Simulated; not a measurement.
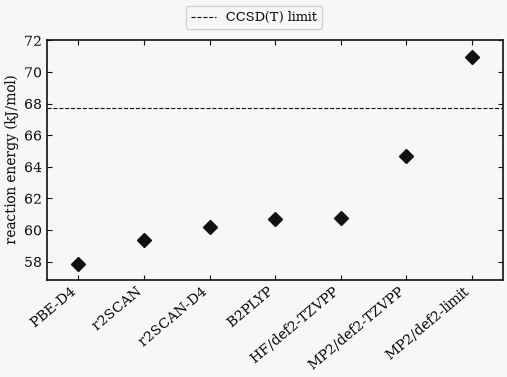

Electronic reaction energy of CH₅ClSeSn (C[Se][SnH2][Cl]) + PH₃ (P) → CH₅PSe (C[Se]P) + SnH₃Cl ([Cl][SnH3]) (SMILES in brackets) at several levels (functionals in def2-TZVPP unless a basis is named), isolated molecules at PBE0-D4 triple-zeta geometries, minima by their frequencies, no zero-point or thermal terms. The line is frozen-core CCSD(T) at the basis limit (MP2 extrapolated from triple and quadruple zeta, plus CCSD(T) less MP2 in a smaller set). B2PLYP holds a correlation term that converges slowly with the basis, so part of the distance to the limit is basis error. No dispersion term is added to r2SCAN and B2PLYP. The distance of MP2/def2-TZVPP to the limit includes basis error. Core potentials past Kr. The limit lies 6.3 kJ/mol from CCSD(T)/def2-TZVPP, so the line itself is uncertain by a part of that.

**Which level comes closest to the line (CCSD(T) limit), and which misses most?**

Closest MP2/def2-TZVPP (64.7 kJ/mol), against 67.7 kJ/mol; farthest PBE-D4 (57.9 kJ/mol).

**What range do the values span, the line included?**

From 57.9 kJ/mol (PBE-D4) to 71.0 kJ/mol (MP2/def2-limit).

Note: no scalar relativity up to krypton; outer-core shells are correlated without core-valence functions, which makes the correlated values less sure; spin-orbit coupling is left out, and with Sn it can shift these values; one conformer of each flexible molecule.
